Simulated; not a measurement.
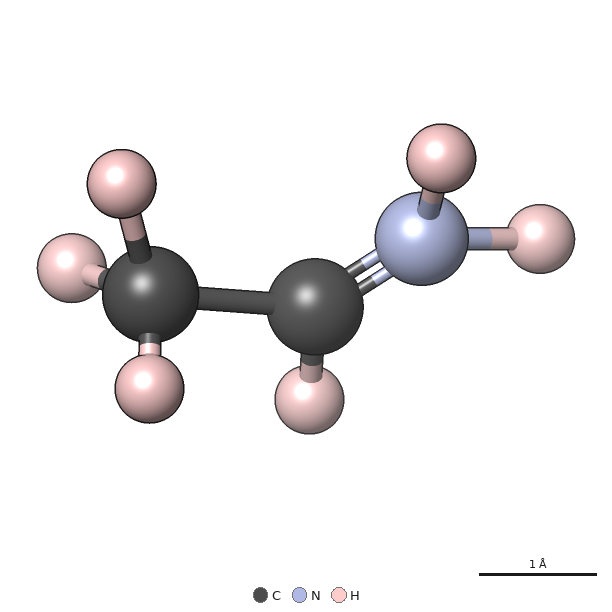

Source: calculation with the program.

Ball-and-stick drawing of a structure. Multiple sticks mark multiple bonds (one Kekulé form).

The species has charge +1 and is a spin singlet. Geometry: atoms displaced at random (about 0.13 Å) from a stationary point of GFN2-xTB.

Count the atoms of each element.

C2H6N(+), 9 atoms: 2 carbon, 6 hydrogen and 1 nitrogen.

Give a SMILES string for it.

CC=[NH2+]

Describe its rings.

It has no ring.

Count the bonded pairs by element.

4 C–H, 2 N–H, 1 C–C, 1 C–N.

Run time: the CCSD(T)/def2-TZVPP run behind this (9 atoms in its input) took 66 s on 4 threads (processor not recorded). The program was a development build.
